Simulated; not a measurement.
# Calculations on Si2H7SF

### Relaxation

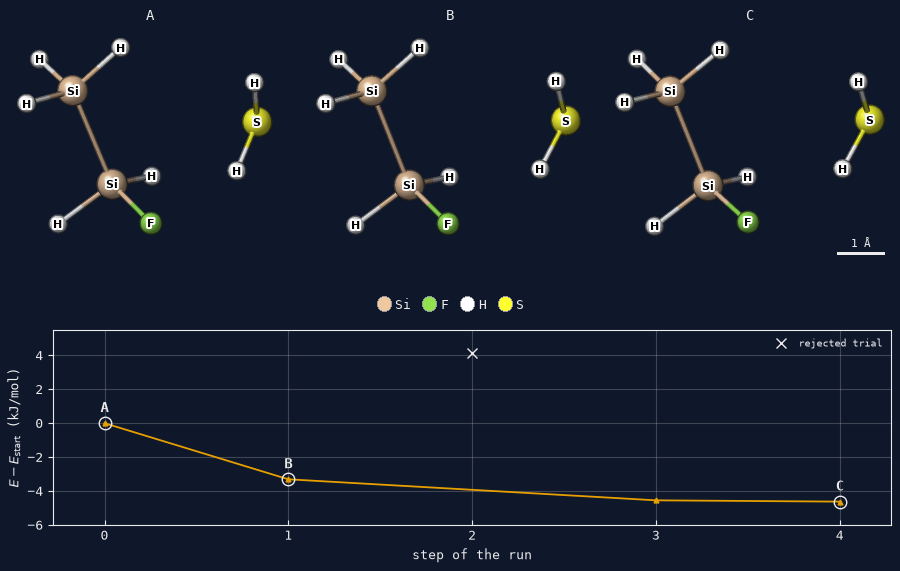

Frames of a relaxation of Si$_{2}$H$_{7}$SF, marked on the history of the run. Style: ball-and-stick. Shown at a tilt.

The run was meant to prepare an end point of a later path (reaction) calculation, from a guessed geometry; whether the relaxed structure still is that end point isn't judged here.

Theory: RKS r2SCANh-D4/6-31G*.

Input file:
```yaml
crystal:
  periodic: [false, false, false]
  atoms:
    - { symbol: Si, position_ang: [-1.248557, -0.180189, -0.447604] }
    - { symbol: F, position_ang: [-0.719373, -1.727321, -0.6898] }
    - { symbol: H, position_ang: [-1.072757, 0.59719, -1.697175] }
    - { symbol: H, position_ang: [-2.708024, -0.284515, -0.167814] }
    - { symbol: Si, position_ang: [-0.243271, 0.808521, 1.412557] }
    - { symbol: H, position_ang: [1.329756, -1.508515, -1.405553] }
    - { symbol: S, position_ang: [1.960218, -0.36111, -1.745225] }
    - { symbol: H, position_ang: [-0.625756, 0.067825, 2.646036] }
    - { symbol: H, position_ang: [1.238229, 0.878652, 1.342811] }
    - { symbol: H, position_ang: [-0.78557, 2.192094, 1.519266] }
    - { symbol: H, position_ang: [2.875104, -0.482632, -0.7675] }
basis:
  gaussian: { orbitals: "6-31G*" }
hamiltonian:
  xc: r2scanh
  dispersion: d4
relax:
  f_tol: 0.03
  max_steps: 50
```

Command:
```bash
dft run input.yaml --threads 2 --pin off --max-ram 3072MiB --backend cpu --events-out ev --progress --plain --runs-dir out
```

What happens along the run?

S7 moves most after the best rigid fit: 0.29 Å. By element the largest moves are S 0.29 Å, H 0.14 Å, Si 0.10 Å, F 0.08 Å. Some distances before and after: Si1–F2 1.653 → 1.623 Å, H6–S7 1.353 → 1.345 Å. Over 3 accepted moves (4 points after the start) the energy falls by 4.62 kJ/mol. The largest force component goes from 0.75 to 0.02 eV/Å. The line search rejected the trial step at point 2 of the run, counted from 0. From step 0 to 1: S7 moves most (0.19 Å), energy −3.31 kJ/mol. From step 1 to 4: S7 moves most (0.09 Å), energy −1.32 kJ/mol.

```csv
step,"E − E(0), kJ/mol","largest force component, eV/Å",note
0,0.00,0.7474,
1,-3.31,0.5605,
2,4.11,1.5290,rejected
3,-4.55,0.0541,
4,-4.62,0.0200,
```

### Relaxation

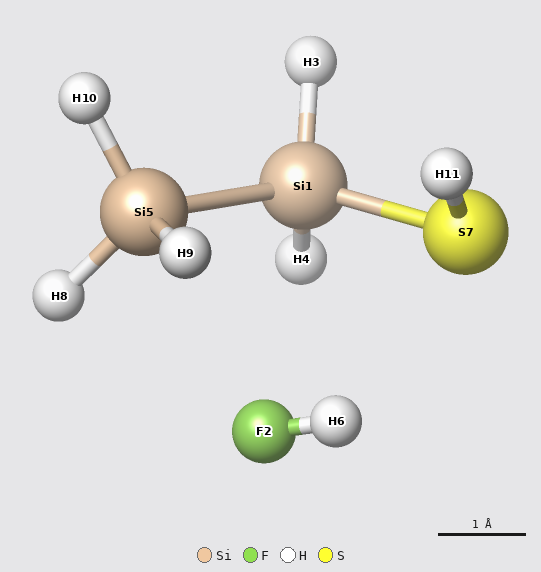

Starting structure of Si$_{2}$H$_{7}$SF. A ball-and-stick model, seen at a tilt.

The run was meant to prepare an end point of a later path (reaction) calculation, from a guessed geometry; whether the relaxed structure still is that end point isn't judged here.

Computed with RKS r2SCANh-D4/6-31G* in the program.

Input
```yaml
crystal:
  periodic: [false, false, false]
  atoms:
    - { symbol: Si, position_ang: [-0.642438, 0.349231, -0.946522] }
    - { symbol: F, position_ang: [0.031046, -2.159102, 0.522928] }
    - { symbol: H, position_ang: [-1.059024, 1.637652, -1.570362] }
    - { symbol: H, position_ang: [-1.697547, -0.650438, -1.232166] }
    - { symbol: Si, position_ang: [-0.18937, 0.657653, 1.333257] }
    - { symbol: H, position_ang: [0.743159, -2.15726, -0.058384] }
    - { symbol: S, position_ang: [1.080629, -0.401519, -2.021422] }
    - { symbol: H, position_ang: [-1.083525, -0.157724, 2.191546] }
    - { symbol: H, position_ang: [1.231694, 0.31529, 1.610747] }
    - { symbol: H, position_ang: [-0.384517, 2.094668, 1.680388] }
    - { symbol: H, position_ang: [1.969894, 0.471549, -1.510009] }
basis:
  gaussian: { orbitals: "6-31G*" }
hamiltonian:
  xc: r2scanh
  dispersion: d4
relax:
  f_tol: 0.03
  max_steps: 50
output:
  orbitals: {}
```

Command:
```bash
dft run input.yaml --threads 2 --pin off --max-ram 3072MiB --backend cpu --events-out ev --progress --plain --runs-dir out
```

### What does the optimiser find from here?

Over 7 accepted moves (9 points after the start) the energy falls by 1.50 kcal/mol. The largest force component goes from 0.84 to 0.025 eV/Å. The line search rejected the trial steps at points 1, 4 of the run, counted from 0. H11 moves most after the best rigid fit: 0.24 Å. By element the largest moves are H 0.24 Å, F 0.21 Å, S 0.19 Å, Si 0.06 Å. Some distances before and after: F2–H6 0.919 → 0.947 Å, Si1–S7 2.165 → 2.183 Å. Cost: 40 s on 2 threads of Intel(R) Xeon(R) Platinum 8259CL CPU @ 2.50GHz (Skylake/Cascade Lake) (shared host), peak memory 0.23 GiB.

History of the run:

```tsv
step	E − E(0), kcal/mol	largest force component, eV/Å	note
0	0.00	0.8352	
1	0.21	1.5957	rejected
2	-0.85	0.1102	
3	-1.09	0.2093	
4	-0.57	1.2739	rejected
5	-1.27	0.1408	
6	-1.36	0.0842	
7	-1.41	0.1360	
8	-1.47	0.1047	
9	-1.50	0.0250
```

Final geometry:

```xyz
11

Si   -0.6673    0.3981   -0.9379
F     0.2378   -2.1894    0.5576
H    -0.9364    1.6997   -1.6097
H    -1.7946   -0.5209   -1.2227
Si   -0.2185    0.6647    1.3485
H     0.7384   -1.9833   -0.2190
S     1.0073   -0.5666   -1.9532
H    -1.0200   -0.2639    2.1759
H     1.2345    0.4602    1.5837
H    -0.5508    2.0658    1.7367
H     1.9696    0.2357   -1.4601
```

The end point in the same view:

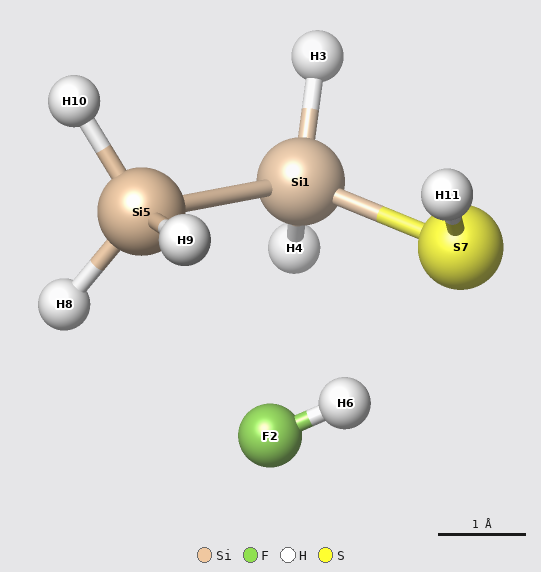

Limits of the set-up: the start holds two separate molecules, 2.7 Å apart at their closest, whose relative position is a soft coordinate.

### Path

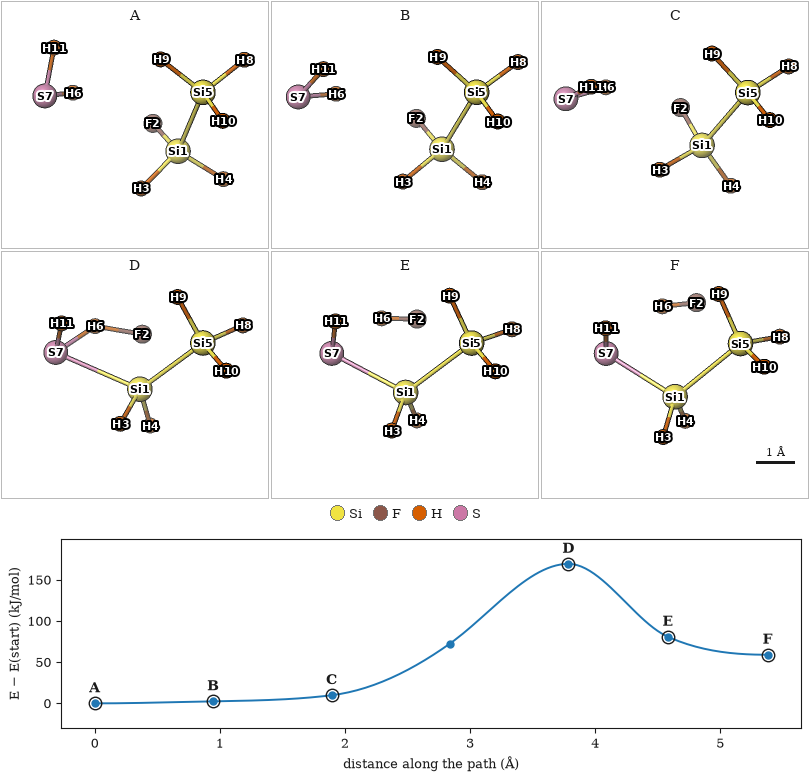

NEB run on Si₂H₇SF, made up at the start of Si2H5F and H$_{2}$S. Images are numbered from 0 (start) to 6 (end). Frames A to F are images 0, 1, 2, 4, 5, 6. The picture is a ball-and-stick view, seen from a free direction.

Theory: RKS r2SCANh-D4/6-31G*. Settings: 5 movable images; climbing image; force threshold 0.03 eV/Å; iteration limit 60; starting path through a guess of the saddle point.

> What happens along the path, and what is the barrier?

Forward barrier 169.4 kJ/mol, backward barrier 110.4 kJ/mol, with image 4 at the top; the reaction energy is +59.0 kJ/mol. Breaking: H6–S7 (1.34 → 1.50 at the top → 2.26 Å), Si1–F2 (1.62 → 1.93 at the top → 3.12 Å). Forming: F2–H6 (2.35 → 1.30 at the top → 0.95 Å), Si1–S7 (3.84 → 2.43 at the top → 2.18 Å). The band converged in 20 iterations. The largest component of the band force went from 2.5 to 0.019 eV/Å. The climbing image converged on the top of the path. Its vibrational analysis gives one imaginary mode (744i cm⁻¹), as a transition state must have.

Limits of the set-up: the start holds two separate molecules, 2.4 Å apart at their closest, whose relative position is a soft coordinate.
